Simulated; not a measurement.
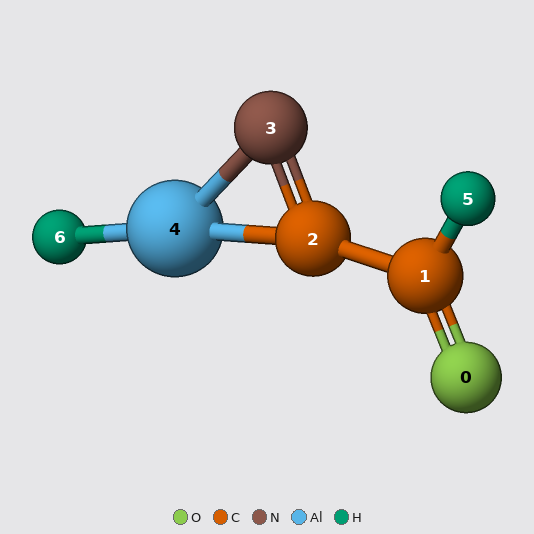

The structure as it stands in the input. Atoms are numbered from 0, in the order of the input.

Input file:

```yaml
crystal:
  periodic: [false, false, false]
  atoms:
    - {symbol: O, position_ang: [-0.889182, -1.513838, 1.626763]}
    - {symbol: C, position_ang: [-0.002469, -0.775300, 1.305255]}
    - {symbol: C, position_ang: [0.033953, -0.009123, 0.019942]}
    - {symbol: N, position_ang: [1.007675, 0.784665, -0.301129]}
    - {symbol: Al, position_ang: [-0.275649, 0.746478, -1.621129]}
    - {symbol: H, position_ang: [0.888310, -0.590473, 1.945264]}
    - {symbol: H, position_ang: [-0.701438, 1.289590, -3.020666]}
basis:
  gaussian: {orbitals: "6-31G*"}
hamiltonian: {xc: {name: revPBE}, dispersion: d3bjatm}
md: {timestep: 0.5 fs, n_steps: 20, ensemble: nvt_langevin, temperature: 1000, initial_velocities: maxwell_boltzmann, friction: 0.01, seed: 789}
```

It was started with:

```sh
dft run in.yaml --threads 2 --pin off --events-out ev --progress --plain --max-ram 4352MiB
```

Output (its end):

```
mean field -12234.23453809 eV, -449.5998266130 hartree, gradient 2.3e-5 eV, S^2 0.000000; 2 other end points of the search recorded, 0 dependent functions left out
the calculation of the forces begins
reference -12234.23458748 eV, -449.5998284277 hartree; 21, 21 occupied and 62, 62 virtual orbitals, 925 factors
md step    20: t =    10.00 fs  T =   631.7 K  F+E_penalty+E_count = -12234.57030474 eV  E_kin = 0.571568 eV  (50 SCF iters, 3 dispersion substeps)
Total energy: -12234.57035412 eV, -449.6121676243 hartree
Atom 0 at    -0.936887    -1.493311     1.641665 Å, force    -0.040891     0.092523    -0.122689 eV/Å
Atom 1 at     0.038240    -0.840718     1.284055 Å, force    -2.571393    -0.876702    -0.906190 eV/Å
Atom 2 at     0.157359    -0.081330     0.043585 Å, force    -0.885148     1.167178    -2.225882 eV/Å
Atom 3 at     1.020815     0.815360    -0.334500 Å, force     0.892333    -0.049387     0.925822 eV/Å
Atom 4 at    -0.346978     0.764353    -1.602791 Å, force    -0.563266    -0.203567    -0.560161 eV/Å
Atom 5 at     0.892249    -0.757845     1.840882 Å, force     3.098917     0.143949     2.350145 eV/Å
Atom 6 at    -0.509891     1.561039    -3.023003 Å, force     0.069448    -0.273993     0.538956 eV/Å
Dipole moment:     0.029107     0.185877    -0.337536 e Å
```

The run converged.

The calculation behind this (7 atoms in its input) took 29 s on 2 threads of Arm Neoverse V2. The host was shared, and the program was a development build.
